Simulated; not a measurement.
# NaCl (001) on Pt(100): work function and capacitance, part 2 of 7

Aim: how a film of NaCl (001) changes the work function of Pt(100), and how thick it looks to a field.

Plane-wave DFT, LDA, built-in PAW.

So far, work function, upper face (eV): step 2 (the bare metal) 5.93.

## 3. Film on the metal, relaxed, 10 atoms, units 1

System of this step: 1 unit of NaCl (001) on Pt(100). The cell holds 10 atoms: 8 Pt, 1 Na and 1 Cl. Cell: a = 3.988 Å, b = 3.988 Å, c = 26.299 Å, α = 90.0°, β = 90.0°, γ = 90.0°. Regions: metal, 8 atoms (8 Pt); film, 2 atoms (1 Na and 1 Cl). Vacuum lies along c.

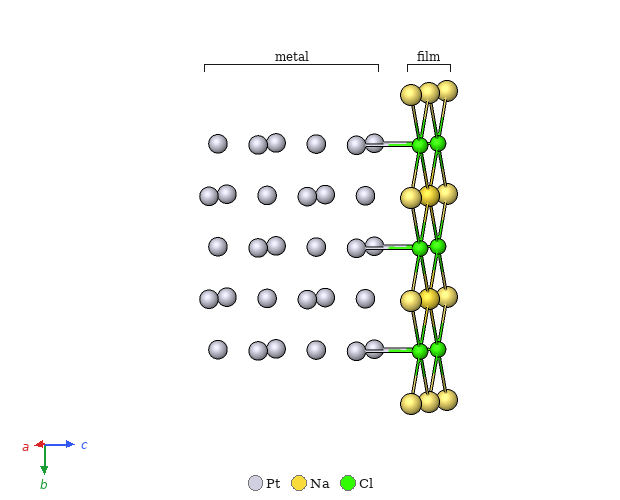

The cell of this step (platinum light grey, sodium yellow, chlorine green). 1×2×1 cells are drawn. Some periodic images of atoms are drawn too.

The structure is relaxed first, because levels and dipoles at a surface follow the positions of the outer atoms.

Contents of input.yaml:

```yaml
crystal:
  lattice:
    - [3.98808225, 0.0, 0.0]
    - [0.0, 3.98808225, 0.0]
    - [0.0, 0.0, 26.2985579779]
  atoms:
    - { symbol: Pt, position: [0.0, 0.5, 0.3422240873] }
    - { symbol: Pt, position: [0.5, 0.0, 0.3422240873] }
    - { symbol: Pt, position: [0.0, 0.0, 0.4157332886] }
    - { symbol: Pt, position: [0.5, 0.5, 0.4157332886] }
    - { symbol: Pt, position: [0.0, 0.5, 0.4892424899] }
    - { symbol: Pt, position: [0.5, 0.0, 0.4892424899] }
    - { symbol: Pt, position: [0.0, 0.0, 0.5627516912] }
    - { symbol: Pt, position: [0.5, 0.5, 0.5627516912] }
    - { symbol: Na, position: [0.5, 0.5, 0.6577759127] }
    - { symbol: Cl, position: [0.0, 0.0, 0.6577759127] }
kpoints:
  mp_grid: { grid: [8, 8, 1] }
hamiltonian:
  xc: lda
scf:
  occupations: { method: fermi_dirac, width: 0.1 }
  convergence: { dr2_threshold: 1.0e-09 }
efield:
  axis: 3
  dipole_correction: true
  ramp_position: 0.97
  ramp_width: 0.06
relax:
  f_tol: 0.005
  max_steps: 90
  constraints: [{ sites: [0, 1, 2, 3] }]
output:
  write_potential: true
  write_density: true
  volumetric_format: npy
```

Launch:

```console
dft run input.yaml --threads 4 --pin off --max-ram 12288MiB --backend cpu --events-out ev --progress --plain --runs-dir out
```

Numbers of over 12 decimals in the logs are rounded to 6 here.

What it wrote:

```text
[...]
Crystal: 10 atoms, lattice volume = 418.273 Å³
Basis set: ecut = 420 eV, 8183 PW (Γ)
Bands: 96, of which v1, the nominal top of the filled ones, is band 80 counted from 1 (79 counted from 0)
Symmetry: 8 space group operations
[...]
k-points: 15 of 64
[...]
SCF iter   1: F=—  HF=-100469.343572 eV  |F-HF|=—  |Δ(HF+E_count)|=         —  Δρ=1.29e-2  dr2=8.54e0  ethr=1.77e-3  p=0.235 e·Å  D=1.02e-1 V/Å  ΔV_dip=-2.68 eV  dr2_dipole=2.22e0  V_vac-E_F(+/−)=2.70/5.37 eV  ⟨swp⟩=7.7  Hψ=6035  notcnv=0  defer=26
[...]
SCF iter  13: F=-100469.184634 eV  HF=-100469.184634 eV  |F-HF|=1.75e-10  |Δ(HF+E_count)|=   2.43e-9  Δρ=2.40e-7  dr2=5.61e-10  ethr=1.00e-12  p=0.237 e·Å  D=1.03e-1 V/Å  ΔV_dip=-2.70 eV  dr2_dipole=2.02e-11  V_vac-E_F(+/−)=3.31/6.00 eV  ⟨swp⟩=7.9  Hψ=7954  notcnv=0
SCF 1 converged in 13 iterations: F = -100469.184634 eV  dr2 = 5.61e-10
[...]
relax step   1: F+E_penalty+E_count = -100469.18463351 eV  Δ(F+E_penalty+E_count) = +0.000e0 eV  max|allowed force component| = 2.451e0 eV/Å  Δτ_max = 0.0000 Å  (13 SCF iters, accepted)
[...]
SCF iter  13: F=-100469.488425 eV  HF=-100469.488425 eV  |F-HF|=4.80e-10  |Δ(HF+E_count)|=  9.17e-10  Δρ=2.54e-7  dr2=7.84e-10  ethr=1.00e-12  p=0.231 e·Å  D=9.98e-2 V/Å  ΔV_dip=-2.63 eV  dr2_dipole=5.91e-12  V_vac-E_F(+/−)=3.36/5.99 eV  ⟨swp⟩=7.3  Hψ=9068  notcnv=0
SCF 2 converged in 13 iterations: F = -100469.488425 eV  dr2 = 7.84e-10
[...]
relax step   2: F+E_penalty+E_count = -100469.48842531 eV  Δ(F+E_penalty+E_count) = -3.038e-1 eV  max|allowed force component| = 5.393e-1 eV/Å  Δτ_max = 0.1997 Å  (13 SCF iters, accepted)
[...]
SCF iter  12: F=-100469.519646 eV  HF=-100469.519646 eV  |F-HF|=8.73e-11  |Δ(HF+E_count)|=   1.38e-9  Δρ=2.49e-7  dr2=5.65e-10  ethr=1.00e-12  p=0.242 e·Å  D=1.05e-1 V/Å  ΔV_dip=-2.75 eV  dr2_dipole=2.75e-11  V_vac-E_F(+/−)=3.22/5.97 eV  ⟨swp⟩=8.7  Hψ=8584  notcnv=0
SCF 3 converged in 12 iterations: F = -100469.519646 eV  dr2 = 5.65e-10
relax step   3: F+E_penalty+E_count = -100469.51964640 eV  Δ(F+E_penalty+E_count) = -3.122e-2 eV  max|allowed force component| = 8.408e-2 eV/Å  Δτ_max = 0.0979 Å  (12 SCF iters, accepted)
[...]
relax step   4: F+E_penalty+E_count = -100469.52092482 eV  Δ(F+E_penalty+E_count) = -1.278e-3 eV  max|allowed force component| = 9.431e-3 eV/Å  Δτ_max = 0.0190 Å  (10 SCF iters, accepted)
SCF iter   1: F=—  HF=-100469.520388 eV  |F-HF|=—  |Δ(HF+E_count)|=         —  Δρ=7.77e-5  dr2=6.98e-5  ethr=2.00e-7  p=0.239 e·Å  D=1.04e-1 V/Å  ΔV_dip=-2.72 eV  dr2_dipole=3.13e-5  V_vac-E_F(+/−)=3.25/5.97 eV  ⟨swp⟩=2.0  Hψ=2467  notcnv=0  defer=60
[...]
SCF iter   8: F=-100469.520944 eV  HF=-100469.520944 eV  |F-HF|=2.04e-10  |Δ(HF+E_count)|=  6.26e-10  Δρ=1.48e-7  dr2=2.17e-10  ethr=1.00e-12  p=0.238 e·Å  D=1.03e-1 V/Å  ΔV_dip=-2.71 eV  dr2_dipole=1.91e-14  V_vac-E_F(+/−)=3.26/5.97 eV  ⟨swp⟩=7.9  Hψ=7927  notcnv=0
SCF 5 converged in 8 iterations: F = -100469.520944 eV  dr2 = 2.17e-10
[...]
relax step   5: F+E_penalty+E_count = -100469.52094430 eV  Δ(F+E_penalty+E_count) = -1.948e-5 eV  max|allowed force component| = 2.786e-3 eV/Å  Δτ_max = 0.0018 Å  (8 SCF iters, accepted)
NSCF: frozen V_eff on 15 k-points
[...]
SCF converged after 8 iterations
Free energy (F): -100469.520944 eV
[...]
Internal energy: -100469.100150 eV  (E = F + TS)
E sigma→0 (E₀):  -100469.310547 eV
Entropy (-TS):   -0.420794 eV (-42.079 meV/atom)
Fermi energy:    4.231639 eV
Dipole field:    D = 0.103006 V/Å  (p = 0.238101 e·Å, saw-weighted, corrected)
Work function:   Φ+ = 3.2639 eV   Φ− = 5.9728 eV
[...]
--- Forces (eV/Å), atoms counted from 1 ---
  atom   1  Pt     0.00000000     0.00000000     0.85268965
  atom   2  Pt    -0.00000000     0.00000000     0.85268965
  atom   3  Pt     0.00000000     0.00000000    -0.90129148
  atom   4  Pt    -0.00000000     0.00000000    -0.80270799
  atom   5  Pt     0.00000000     0.00000000    -0.00266108
  atom   6  Pt     0.00000000     0.00000000    -0.00266108
  atom   7  Pt    -0.00000000     0.00000000     0.00278590
  atom   8  Pt    -0.00000000     0.00000000     0.00078194
  atom   9  Na    -0.00000000     0.00000000    -0.00086685
  atom  10  Cl    -0.00000000     0.00000000     0.00134955
  max |Σ_I F_I| component: 1.08e-4 eV/Å
--- Band table (eV; the first three rows and the last of 15) ---
  k-point 0: bands = [... 76 lower, 4.3240, 4.3551, 4.4079, 4.4079, 4.4599, 4.8027, 5.0577, 5.1320, ... 12 higher]
  k-point 1: bands = [... 76 lower, 3.9482, 4.1568, 4.2138, 4.3454, 4.3715, 4.5849, 4.8411, 5.4424, ... 12 higher]
  k-point 2: bands = [... 76 lower, 3.6962, 3.7228, 3.9486, 4.0141, 4.3847, 4.5171, 4.6100, 4.7159, ... 12 higher]
  k-point 14: bands = [... 76 lower, 4.1747, 4.1747, 4.2269, 4.3582, 4.8689, 5.2024, 5.2024, 5.4431, ... 12 higher]
--- Relaxed structure (5 steps of the walk, 5 accepted, 0 SCFs on fresh bases) ---
  F+E_penalty+E_count = -100469.52094430 eV   max|allowed force component| = 2.786e-3 eV/Å
  atoms:
    - { symbol: Pt, position: [0.0, 0.5, 0.3422240873] }
    - { symbol: Pt, position: [0.5, 0.0, 0.3422240873] }
    - { symbol: Pt, position: [0.0, 0.0, 0.4157332886] }
    - { symbol: Pt, position: [0.5, 0.5, 0.4157332886] }
    - { symbol: Pt, position: [0, 0.5, 0.485927] }
    - { symbol: Pt, position: [0.5, 0.0, 0.485927] }
    - { symbol: Pt, position: [0, 0.0, 0.561018] }
    - { symbol: Pt, position: [0.5, 0.5, 0.552060] }
    - { symbol: Na, position: [0.5, 0.5, 0.656170] }
    - { symbol: Cl, position: [0, 0.0, 0.656810] }
```

Run time: 87 s. Hardware: 4 threads of Arm Neoverse V1, shared host; peak memory 1.2 GiB.

Relaxation path:

| step | energy less that of the first step (eV) | largest force component (eV/Å) |
| --- | --- | --- |
| 1 | 0.0000 | 2.4513 |
| 2 | -0.3038 | 0.5393 |
| 3 | -0.3350 | 0.0841 |
| 4 | -0.3363 | 0.0094 |
| 5 | -0.3363 | 0.0028 |

The run keeps the 8 symmetry operations that it works with, so distortions that break them were not tested.

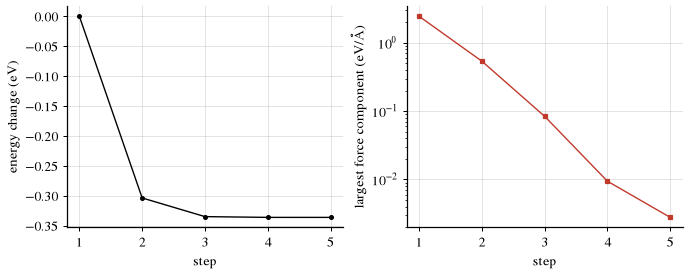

Energy and largest force along the relaxation.

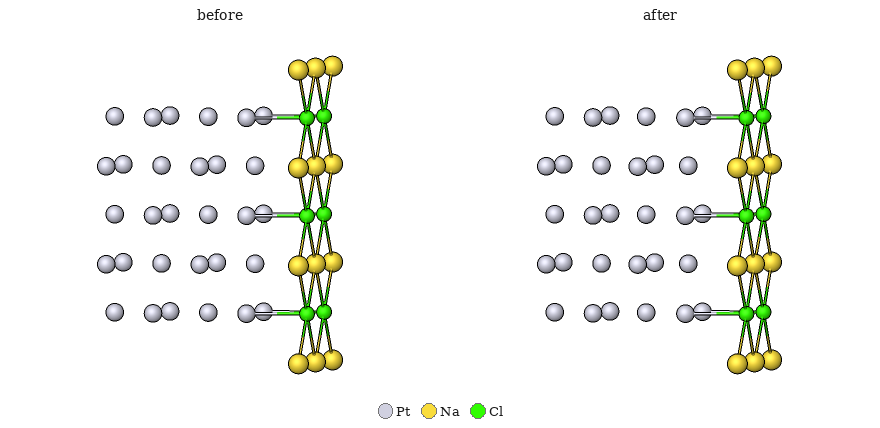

Before and after, at one scale.

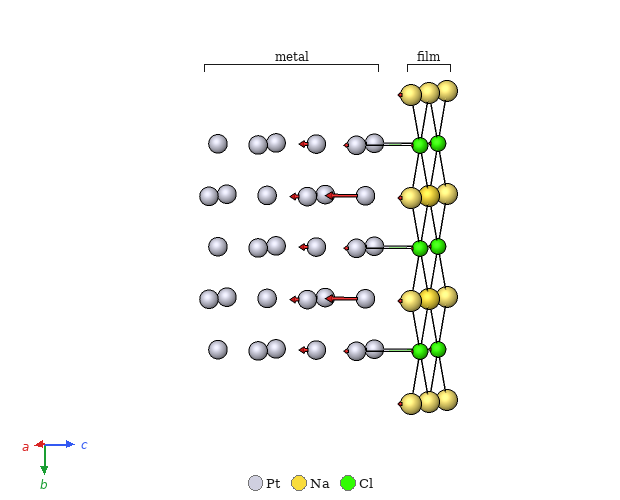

Displacements in the relaxation, exaggerated; the longest in the cell stands for 0.28 Å. 1×2×1 cells are drawn. Some periodic images of atoms are drawn too.

The atoms that moved most (Å):

```csv
atom,dx,dy,dz,length
Pt8,0.000,0.000,-0.281,0.281
Pt5,0.000,0.000,-0.087,0.087
Pt6,0.000,0.000,-0.087,0.087
Pt7,0.000,0.000,-0.046,0.046
Na9,0.000,0.000,-0.042,0.042
Cl10,0.000,0.000,-0.025,0.025
```

This step gave:

* energy at zero smearing: -100469.3105 eV
* work function, upper face: 3.264 eV
* work function, lower face: 5.973 eV
* dipole along the normal: 0.2381 e·Å
* step between the vacuum levels: -2.709 eV

Running mean over 1.933 and then 2.82 Å of the planar mean; the ramp of the sawtooth is left out. Table of electron's electrostatic potential energy less the Fermi level by z:

```csv
z (Å),electron's electrostatic potential energy less the Fermi level (eV)
4,5.97
5,5.96
6,5.71
7,3.08
8,-2.58
9,-8.30
10,-11.3
11,-12.1
12,-12.4
13,-12.4
14,-11.3
15,-7.85
16,-4.81
17,-2.71
18,-1.18
19,1.30
20,3.03
21,3.25
22,3.26
23,3.26
```

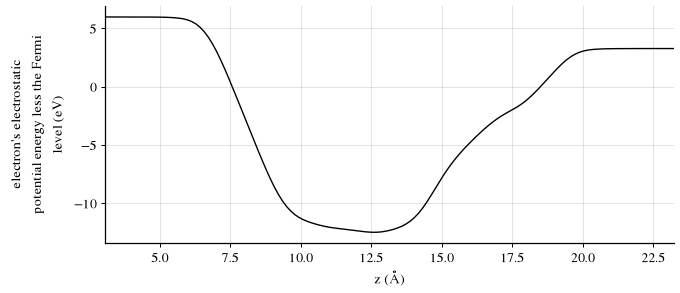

Electron's electrostatic potential energy less the Fermi level, plotted against z.

The relaxation took 5 steps and lowered the energy by 0.34 eV; the largest force on the free atoms ends at 0.0028 eV/Å.

The work function is now 3.26 eV, -2.67 eV from the bare metal.

## 4. Single point, 10 atoms, units 1, field 0.1 V/Å

A sawtooth potential applies the field, turning back in the middle of the vacuum. With the dipole correction the typed value is the field outside the slab. The induced dipole is small, so the SCF threshold is tight.

Contents of input.yaml:

```yaml
crystal:
  lattice:
    - [3.98808225, 0.0, 0.0]
    - [0.0, 3.98808225, 0.0]
    - [0.0, 0.0, 26.2985579779]
  atoms:
    - { symbol: Pt, position: [0.0, 0.5, 0.3422240873] }
    - { symbol: Pt, position: [0.5, 0.0, 0.3422240873] }
    - { symbol: Pt, position: [0.0, 0.0, 0.4157332886] }
    - { symbol: Pt, position: [0.5, 0.5, 0.4157332886] }
    - { symbol: Pt, position: [0.0, 0.5, 0.4859273049] }
    - { symbol: Pt, position: [0.5, 0.0, 0.4859273049] }
    - { symbol: Pt, position: [0.0, 0.0, 0.561017545] }
    - { symbol: Pt, position: [0.5, 0.5, 0.5520604053] }
    - { symbol: Na, position: [0.5, 0.5, 0.6561697926] }
    - { symbol: Cl, position: [0.0, 0.0, 0.6568095013] }
kpoints:
  mp_grid: { grid: [8, 8, 1] }
hamiltonian:
  xc: lda
scf:
  occupations: { method: fermi_dirac, width: 0.1 }
  convergence: { dr2_threshold: 1.0e-10 }
efield:
  axis: 3
  dipole_correction: true
  ramp_position: 0.9741
  ramp_width: 0.0617
  amplitude: 0.1
output:
  write_potential: true
  write_density: true
  volumetric_format: npy
```

What it wrote:

```text
[...]
Crystal: 10 atoms, lattice volume = 418.273 Å³
Basis set: ecut = 420 eV, 8183 PW (Γ)
Bands: 96, of which v1, the nominal top of the filled ones, is band 80 counted from 1 (79 counted from 0)
Symmetry: 8 space group operations
[...]
k-points: 15 of 64
[...]
SCF iter   1: F=—  HF=-100473.472675 eV  |F-HF|=—  |Δ(HF+E_count)|=         —  Δρ=5.54e-2  dr2=1.78e1  ethr=3.10e-3  p=0.097 e·Å  D=4.21e-2 V/Å  ΔV_dip=-1.11 eV  dr2_dipole=5.14e-3  V_vac-E_F(+/−)=5.61/4.31 eV  ⟨swp⟩=7.9  Hψ=6156  notcnv=0  defer=29
[...]
SCF iter  17: F=-100469.549407 eV  HF=-100469.549407 eV  |F-HF|=2.76e-10  |Δ(HF+E_count)|=  1.31e-10  Δρ=5.81e-8  dr2=3.23e-11  ethr=1.00e-12  p=0.331 e·Å  D=1.43e-1 V/Å  ΔV_dip=-3.77 eV  dr2_dipole=3.05e-15  V_vac-E_F(+/−)=3.96/5.32 eV  ⟨swp⟩=2.0  Hψ=2678  notcnv=0
SCF 1 converged in 17 iterations: F = -100469.549407 eV  dr2 = 3.23e-11
[...]
SCF converged after 17 iterations
Free energy (F): -100469.549407 eV
[...]
Internal energy: -100469.128915 eV  (E = F + TS)
E sigma→0 (E₀):  -100469.339161 eV
Entropy (-TS):   -0.420493 eV (-42.049 meV/atom)
Fermi energy:    4.212274 eV
Dipole field:    D = 0.143247 V/Å  (p = 0.331119 e·Å, saw-weighted, corrected)
Work function:   not extracted (applied field tilts the vacuum); planar V_es + V_field profile in the machine report
[...]
--- Band table (eV; the first three rows and the last of 15) ---
  k-point 0: bands = [... 76 lower, 4.3044, 4.3357, 4.3884, 4.3884, 4.4405, 4.7833, 5.0507, 5.1123, ... 12 higher]
  k-point 1: bands = [... 76 lower, 3.9282, 4.1362, 4.1944, 4.3256, 4.3520, 4.5654, 4.8215, 5.4452, ... 12 higher]
  k-point 2: bands = [... 76 lower, 3.6762, 3.7035, 3.9292, 3.9946, 4.3653, 4.4974, 4.5905, 4.7012, ... 12 higher]
  k-point 14: bands = [... 76 lower, 4.1553, 4.1553, 4.2072, 4.3387, 4.8493, 5.1839, 5.1839, 5.4221, ... 12 higher]
```

Run time: 31 s. Hardware: 4 threads; peak memory 1.4 GiB.

Reading the cycles: dr2 is the Hartree energy of the density residual (eV), the measure of convergence; HF is the Harris–Foulkes estimate of the energy, which meets the free energy F at convergence.

This step gave:

| Quantity | Value |
| --- | --- |
| energy at zero smearing | -100469.3392 eV |
| dipole along the normal | 0.3311 e·Å |

The dipole is 0.331 e·Å.

## 5. Atoms held, 10 atoms, units 1, field -0.1 V/Å

Changes to input.yaml since step 4:

```diff
@@ -28,3 +28,3 @@
   ramp_width: 0.0617
-  amplitude: 0.1
+  amplitude: -0.1
 output:
```

What it wrote:

```text
[...]
Crystal: 10 atoms, lattice volume = 418.273 Å³
Basis set: ecut = 420 eV, 8183 PW (Γ)
Bands: 96, of which v1, the nominal top of the filled ones, is band 80 counted from 1 (79 counted from 0)
Symmetry: 8 space group operations
[...]
k-points: 15 of 64
[...]
SCF iter   1: F=—  HF=-100473.403621 eV  |F-HF|=—  |Δ(HF+E_count)|=         —  Δρ=5.51e-2  dr2=1.74e1  ethr=3.10e-3  p=-0.097 e·Å  D=-4.19e-2 V/Å  ΔV_dip=1.10 eV  dr2_dipole=3.70e-3  V_vac-E_F(+/−)=4.29/5.60 eV  ⟨swp⟩=8.0  Hψ=6162  notcnv=0  defer=20
[...]
SCF iter  16: F=-100469.501796 eV  HF=-100469.501796 eV  |F-HF|=1.89e-10  |Δ(HF+E_count)|=  4.37e-11  Δρ=1.04e-7  dr2=9.66e-11  ethr=1.00e-12  p=0.145 e·Å  D=6.26e-2 V/Å  ΔV_dip=-1.65 eV  dr2_dipole=7.89e-14  V_vac-E_F(+/−)=2.51/6.58 eV  ⟨swp⟩=12.6  Hψ=4761  notcnv=0
SCF 1 converged in 16 iterations: F = -100469.501796 eV  dr2 = 9.66e-11
[...]
SCF converged after 16 iterations
Free energy (F): -100469.501796 eV
[...]
Internal energy: -100469.080689 eV  (E = F + TS)
E sigma→0 (E₀):  -100469.291243 eV
Entropy (-TS):   -0.421107 eV (-42.111 meV/atom)
Fermi energy:    4.276043 eV
Dipole field:    D = 0.062649 V/Å  (p = 0.144815 e·Å, saw-weighted, corrected)
Work function:   not extracted (applied field tilts the vacuum); planar V_es + V_field profile in the machine report
[...]
--- Band table (eV; the first three rows and the last of 15) ---
  k-point 0: bands = [... 76 lower, 4.3685, 4.3994, 4.4525, 4.4525, 4.5042, 4.8473, 5.0849, 5.1768, ... 12 higher]
  k-point 1: bands = [... 76 lower, 3.9932, 4.2025, 4.2581, 4.3900, 4.4161, 4.6295, 4.8858, 5.4590, ... 12 higher]
  k-point 2: bands = [... 76 lower, 3.7413, 3.7672, 3.9930, 4.0587, 4.4291, 4.5619, 4.6545, 4.7552, ... 12 higher]
  k-point 14: bands = [... 76 lower, 4.2191, 4.2191, 4.2717, 4.4028, 4.9136, 5.2460, 5.2460, 5.4892, ... 12 higher]
```

It took 31 s on 4 threads; peak memory 1.4 GiB.

Numbers from this step:

- energy at zero smearing: -100469.2912 eV
- dipole along the normal: 0.1448 e·Å

The dipole is 0.145 e·Å.

## 6. Response with the atoms held, 10 atoms, units 1

This step: plane-wave DFT, LDA, built-in PAW; a film on a metal in a field, atoms held.

The two fields give this film's response with the atoms held: the electronic part.

This step gave:

```
equivalent conductor thickness p/(ε₀AE) : 10.60 Å
distance between the outer atoms        : 8.273 Å
vacuum-equivalent thickness             : -0.8151 Å
film thickness                          : 2.519 Å
```

Local field over the applied field, running mean. From the potentials at -0.1 and 0.1 V/Å; running mean over 1.933 and then 2.82 Å. Table of local field over applied field by z:

| z (Å) | local field over applied field |
| --- | --- |
| 5 | 0.983 |
| 6 | 0.899 |
| 7 | 0.666 |
| 8 | 0.344 |
| 9 | 0.0971 |
| 10 | 0.00597 |
| 11 | 0.00176 |
| 12 | 0.00130 |
| 13 | -1.3e-4 |
| 14 | 0.0150 |
| 15 | 0.0638 |
| 16 | 0.127 |
| 17 | 0.229 |
| 18 | 0.424 |
| 19 | 0.685 |
| 20 | 0.892 |
| 21 | 0.977 |
| 22 | 0.996 |

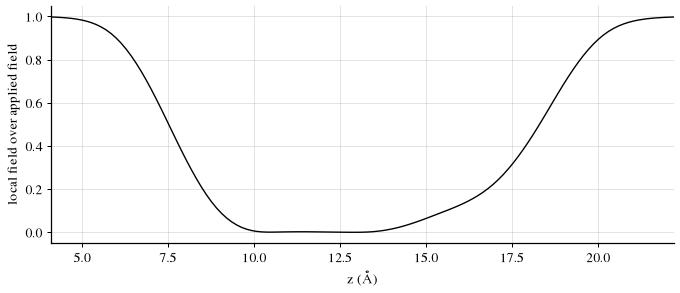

Local field over applied field against z.

The induced electron density oscillates, so the rows of the table below give means over windows of 2 Å about each position, cut where the curve ends. Its maxima inside the range that stand out by 2 % of the span (Å: e/Å³ per V/Å): 7.9: 0.00430, 8.9: 3.2e-4, 9.6: -9.2e-5, 10.5: 2.6e-4, 11.2: 1.9e-4, 13.4: 2.5e-4, 14.5: 5.7e-4, 15.0: 2.0e-5, 16.5: 5.8e-4, 17.2: 3.8e-4. Its minima: 8.6: -2.8e-4, 9.4: -3.0e-4, 9.9: -2.7e-4, 11.0: -2.4e-4, 12.7: -1.4e-4, 14.0: -4.5e-4, 14.8: -4.8e-4, 15.5: -0.00190, 16.9: 2.0e-4, 18.3: -0.00335.

Electrons, planar mean, per unit field. The induced electron density by z; means over each step:

```
z (Å)  induced electron density (e/Å³ per V/Å)
    6                                   5.0e-4
    8                                  0.00231
   10                                  -7.4e-5
   12                                   3.0e-7
   14                                  -4.1e-6
   16                                  -4.0e-4
   18                                 -0.00178
   20                                  -5.4e-4
   22                                  -2.4e-5
```

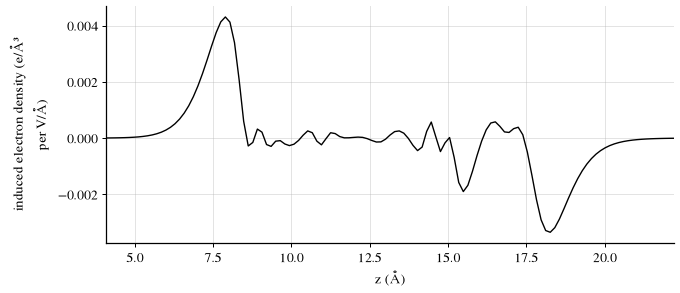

Induced electron density against z.

By hand: between -0.1 and 0.1 V/Å the dipole changes by 0.1863 e·Å, a slope of 0.9315 e·Å²/V. A perfect conductor of thickness t has p = ε₀AEt, so t = 180.95 × 0.9315 / 15.905 = 10.60 Å (e/ε₀ = 180.95 V·Å, A in Å²).

From the metal's top layer to the film's top atom it is 2.5 Å, gap included. Seen from far outside, the potential is that of a bare conductor whose surface lies 0.82 Å over the top atom: the vacuum-equivalent thickness, -0.82 Å.

[end of part 2 of 7]

[Logs are printed without paths, hosts, clocks, repeated set-up lines and the standing remarks that a program may print on its own settings, such as how far it seeks lower states.]

[Hosts, paths, dates, database ids (printed as entryN), source tags and the programs' standing remarks are cut or masked in the printed files.]

[Maps of the electrostatic potential energy from the program leave out the sawtooth potential of an applied field or a dipole correction, so their vacuum need not be flat; planar profiles and work functions include it.]
